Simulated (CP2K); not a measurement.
# GFN1-xTB run of C2H6BFS (SMILES BSC(C)F)

What is the vertical singlet–triplet gap of C2H6BFS at GFN1-xTB? 

Program for the calculation: CP2K 2026.2.

3 further runs of the same task are left out: 1 that didn't finish, 2 set aside as unsound or not needed.

## (1) The molecule

C2H6BFS: 11 atoms, total charge 0, spin state singlet. As SMILES, `BSC(C)F`. Geometry: relaxed at GFN2-xTB. This is one conformer, not always the lowest.

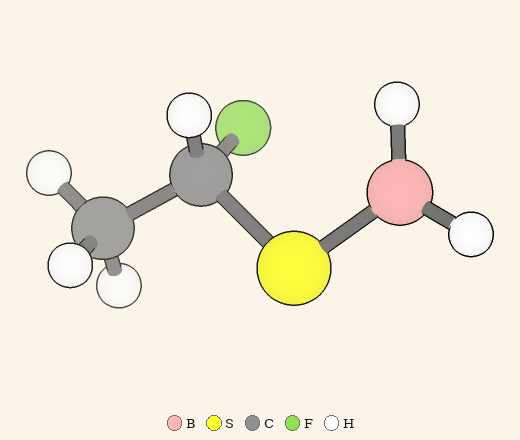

Viewed from a chosen angle; boron pink, sulfur yellow, carbon grey, fluorine green, hydrogen white.

## (2) The energy at GFN1-xTB

calc.inp

```
&GLOBAL
   PROJECT_NAME calc
   RUN_TYPE ENERGY
   PRINT_LEVEL MEDIUM
&END GLOBAL
&FORCE_EVAL
   METHOD QS
   &DFT
      &QS
         METHOD XTB
         EPS_DEFAULT 1.0E-10
         &XTB
            GFN_TYPE 1
            CHECK_ATOMIC_CHARGES F
         &END XTB
      &END QS
      &POISSON
         PERIODIC NONE
         POISSON_SOLVER ANALYTIC
      &END POISSON
      &SCF
         SCF_GUESS ATOMIC
         EPS_SCF 1.0E-07
         MAX_SCF 40
         &OT
            MINIMIZER DIIS
            PRECONDITIONER FULL_SINGLE_INVERSE
         &END OT
         &OUTER_SCF
            EPS_SCF 1.0E-07
            MAX_SCF 8
         &END OUTER_SCF
      &END SCF
      &PRINT
         &MOMENTS
            PERIODIC F
            REFERENCE COM
            MAX_MOMENT 1
         &END MOMENTS
         &MO_CUBES
            NLUMO 3
            NHOMO -1
            WRITE_CUBE F
         &END MO_CUBES
         &HIRSHFELD OFF
         &END HIRSHFELD
      &END PRINT
   &END DFT
   &SUBSYS
      &CELL
         ABC 15 17.4 16.1
         PERIODIC NONE
      &END CELL
      &COORD
         B     -0.702430     1.957300     1.174120
         S      0.088640     1.318020    -0.247030
         C      0.034270    -0.514360     0.029520
         C      0.689900    -1.239560    -1.124150
         F     -1.271340    -0.907280     0.151720
         H     -1.079770     1.236380     2.008550
         H     -0.816350     3.115710     1.231420
         H      0.516140    -0.725140     0.990510
         H      0.165790    -1.006760    -2.047360
         H      0.651740    -2.313660    -0.954800
         H      1.723400    -0.920640    -1.212500
      &END COORD
      &TOPOLOGY
         &CENTER_COORDINATES
         &END CENTER_COORDINATES
      &END TOPOLOGY
   &END SUBSYS
&END FORCE_EVAL
```

On the command line:

```bash
OMP_NUM_THREADS=1 cp2k.psmp -i calc.inp -o calc.out
```

Log:

```text
CP2K| version string:                                       CP2K version 2026.2
 CP2K| Input file name                                                  calc.inp

 GLOBAL| Basis set file name                                           BASIS_SET
 GLOBAL| Potential file name                                           POTENTIAL
 GLOBAL| Coordinate file name                                      __STD_INPUT__
 GLOBAL| Method name                                                        CP2K
 GLOBAL| Project name                                                       calc
 GLOBAL| Run type                                                         ENERGY
 GLOBAL| FFT library                                                       FFTW3
 GLOBAL| Diagonalization library                                       ScaLAPACK
 GLOBAL| Global print level                                               MEDIUM
 GLOBAL| Total number of message passing processes                             1
 GLOBAL| Number of threads for this process                                    1
 GLOBAL| CPU model name                                                  UNKNOWN

 CELL| Volume [angstrom^3]:                                          4202.100000
 CELL| Vector a [angstrom]:      15.000     0.000     0.000   |a| =    15.000000
 CELL| Vector b [angstrom]:       0.000    17.400     0.000   |b| =    17.400000
 CELL| Vector c [angstrom]:       0.000     0.000    16.100   |c| =    16.100000
 CELL| Angle (b,c), alpha [degree]:                                    90.000000
 CELL| Angle (a,c), beta  [degree]:                                    90.000000
 CELL| Angle (a,b), gamma [degree]:                                    90.000000
 CELL| Numerically orthorhombic:                                             YES
 CELL| Periodicity                                                          NONE

 GENERATE|  Preliminary Number of Bonds generated:                             0
 GENERATE|  Achieved consistency in connectivity generation.

 xTB| Parameter file                                             xTB1_parameters
 xTB| Basis expansion STO-NG                                                   6
 xTB| Basis expansion STO-NG for Hydrogen                                      4
 xTB| Repulsive pair potential accuracy                               0.1000E-09
 xTB| Repulsive enhancement factor                                      0.000000
 xTB| Halogen interaction potential                                            T
 xTB| Halogen interaction potential cutoff radius                         20.000
 xTB| Nonbonded interactions                                                   F
 xTB| vdW potential type:                                              DFTD3(BJ)
 xTB| D3 Dispersion: Parameter                                         dftd3.dat
 xTB| Huckel constants ks kp kd                        1.850     2.250     2.000
 xTB| Huckel constants ksp k2sh                                  2.080     2.850
 xTB| Mataga-Nishimoto exponent                                            2.000
 xTB| Repulsion potential exponent                                         1.500
 xTB| Coordination number scaling kcn(s) kcn(p) kc     0.006    -0.003    -0.005
 xTB| Electronegativity scaling                                           -0.007
 xTB| Halogen potential scaling kxr kx2                          1.300     0.440
 xTB| SCC mixer:                                                       AUTO
 xTB| tblite accuracy:                                                 1.000E+00
 xTB| tblite SCC mixer damping:                                            0.400
 xTB| tblite SCC mixer iterations:                                           250
 xTB| tblite SCC mixer memory:                                               250
 xTB| tblite SCC mixer solver:                                         GVD
 xTB| tblite SCC mixer omega0:                                         1.000E-02
 xTB| tblite SCC mixer min weight:                                     1.000E+00
 xTB| tblite SCC mixer max weight:                                     1.000E+05
 xTB| tblite SCC mixer weight factor:                                  1.000E-02

 vdW POTENTIAL|                                                   Pair Potential
 vdW POTENTIAL|          DFT-D3 (Version 3.1)
 vdW POTENTIAL|          Potential Form: S. Grimme et al, JCP 132: 154104 (2010)
 vdW POTENTIAL|          BJ Damping: S. Grimme et al, JCC 32: 1456 (2011)
 vdW POTENTIAL|          Cutoff Radius [Bohr]:                             15.00
 vdW POTENTIAL|          s6 Scaling Factor:                               1.0000
 vdW POTENTIAL|          a1 Damping Factor:                               0.6300
 vdW POTENTIAL|          s8 Scaling Factor:                               2.4000
 vdW POTENTIAL|          a2 Damping Factor:                               5.0000
 vdW POTENTIAL|          Cutoff for CN calculation:                   0.1000E-05

 ATOMIC KIND INFORMATION

  1. Atomic kind: B                                     Number of atoms:       1

     Orbital Basis Set                                              Boron_STO-6G

       Number of orbital shell sets:                                           2
       Number of orbital shells:                                               2
       Number of primitive Cartesian functions:                               12
       Number of Cartesian basis functions:                                    4
       Number of spherical basis functions:                                    4
       Norm type:                                                              2

[... 118 lines left out ...]
 POISSON| Solver                                                        ANALYTIC
 POISSON| Periodicity                                                       NONE

 Extrapolation method: initial_guess

 Number of electrons:                                                         30
 Number of occupied orbitals:                                                 15
 Number of molecular orbitals:                                                15

 Number of orbital functions:                                                 37
 Number of independent orbital functions:                                     37

 SCF WAVEFUNCTION OPTIMIZATION

  ----------------------------------- OT ---------------------------------------
  Minimizer      : DIIS                : direct inversion
                                         in the iterative subspace
                                         using   7 DIIS vectors
                                         safer DIIS on
  Preconditioner : FULL_SINGLE_INVERSE : inversion of
                                         H + eS - 2*(Sc)(c^T*H*c+const)(Sc)^T
  Precond_solver : DEFAULT
  stepsize       :    0.08000000                  energy_gap     :    0.08000000
  eps_taylor     :   0.10000E-15                  max_taylor     :             4
  ----------------------------------- OT ---------------------------------------

  Step     Update method      Time    Convergence         Total energy    Change
  ------------------------------------------------------------------------------
     1 OT DIIS     0.80E-01    0.0     0.07051308       -17.6274108567 -1.76E+01
     2 OT DIIS     0.80E-01    0.0     0.03857107       -17.6764116357 -4.90E-02
     3 OT DIIS     0.80E-01    0.0     0.00529244       -17.7000812311 -2.37E-02
[... 11 lines of this table left out ...]
    15 OT DIIS     0.80E-01    0.0     0.00000004       -17.7008702377 -6.71E-13

  *** SCF run converged in    15 steps ***

  Core Hamiltonian energy:                                    -17.86431321953890
  Repulsive potential energy:                                   0.14246705676238
  Electronic energy:                                            0.02461661483048
  DFTB3 3rd order energy:                                      -0.00018202325248
  Dispersion energy:                                           -0.00345866648013
  Correction for halogen bonding:                               0.00000000000000

  Total energy:                                               -17.70087023767866

  outer SCF iter =    1 RMS gradient =   0.36E-07 energy =        -17.7008702377
  outer SCF loop converged in   1 iterations or   15 steps

 MULLIKEN POPULATION ANALYSIS

  # Atom   Element   Kind        Atomic population                    Net charge
       1     B          1                 2.782718                      0.217282
       2     S          2                 6.128023                     -0.128023
       3     C          3                 3.726109                      0.273891
[... 7 lines of this table left out ...]
      11     H          5                 0.958353                      0.041647
 # Total charge                          30.000000                     -0.000000

 TB_DIPOLE| Dipole type                                             non-periodic
 TB_DIPOLE| Ref. Point [Bohr]      13.35453698      16.18636269      15.13640636
 TB_DIPOLE| Moment [a.u.]           0.76451832      -0.10559897      -0.09951957
 TB_DIPOLE| Moment [Debye]          1.94321156      -0.26840578      -0.25295348
 TB_DIPOLE| Derivative [a.u.]       0.00000000       0.00000000       0.00000000

 -------------------------------------------------------------------------------
 ----                             MULTIGRID INFO                            ----
 -------------------------------------------------------------------------------
 total grid count     :          4970              cutoff [a.u.]            1.00

 PW_GRID| Information for grid number                                          2
 PW_GRID| Cutoff [a.u.]                                                      1.0
 PW_GRID| spherical cutoff:                                                   NO
 PW_GRID|   Bounds   1             -7       7                Points:          15
 PW_GRID|   Bounds   2             -7       7                Points:          15
 PW_GRID|   Bounds   3             -7       7                Points:          15
 PW_GRID| Volume element (a.u.^3)   8.402         Volume (a.u.^3)     28357.1768
 PW_GRID| Grid span                                                    FULLSPACE

 POISSON| Solver                                                        ANALYTIC
 POISSON| Periodicity                                                       NONE

  Eigenvalues of the occupied subspace spin            1
 ---------------------------------------------
      -0.87928153     -0.84870000     -0.67312962     -0.63448558
      -0.59505767     -0.58336740     -0.57097859     -0.55754372
      -0.53293485     -0.52831922     -0.49804409     -0.48847394
      -0.46411590     -0.44730037     -0.44205583
 Fermi Energy [eV] :  -12.028951

 ENERGY| Total FORCE_EVAL ( QS ) energy [hartree]            -17.700870237678661

 MEMORY| Estimated peak process memory [MiB]                                 154

 -------------------------------------------------------------------------------
 ----                             MULTIGRID INFO                            ----
 -------------------------------------------------------------------------------
 total grid count     :         13893              cutoff [a.u.]            1.00

 -------------------------------------------------------------------------------
 -                                                                             -
 -                                T I M I N G                                  -
 -                                                                             -
 -------------------------------------------------------------------------------
 SUBROUTINE                       CALLS  ASD         SELF TIME        TOTAL TIME
                                MAXIMUM       AVERAGE  MAXIMUM  AVERAGE  MAXIMUM
 CP2K                                 1  1.0    0.005    0.005    0.185    0.185
 qs_energies                          1  2.0    0.000    0.000    0.123    0.123
 scf_env_do_scf                       1  3.0    0.000    0.000    0.113    0.113
 scf_env_do_scf_inner_loop           15  4.0    0.001    0.001    0.105    0.105
 qs_scf_new_mos                      15  5.0    0.000    0.000    0.097    0.097
 qs_scf_loop_do_ot                   15  6.0    0.000    0.000    0.097    0.097
 ot_scf_mini                         15  7.0    0.000    0.000    0.094    0.094
 dbcsr_multiply_generic             425 10.2    0.006    0.006    0.087    0.087
 ot_mini                             15  8.0    0.000    0.000    0.067    0.067
 qs_ot_get_derivative                15  9.0    0.000    0.000    0.059    0.059
 qs_init_subsys                       1  2.0    0.002    0.002    0.055    0.055
 qs_dispersion_pairpot_init           1  3.0    0.047    0.047    0.047    0.047
 qs_ot_get_derivative_taylor         14 10.0    0.000    0.000    0.046    0.046
 make_m2s                           850 11.2    0.003    0.003    0.037    0.037
 multiply_cannon                    425 11.2    0.014    0.014    0.024    0.024
 -------------------------------------------------------------------------------

 -------------------------------------------------------------------------------
```

It took 0.38 s on 1 thread of Arm Neoverse V2, shared host.

(Continued in part 2 of 2.)
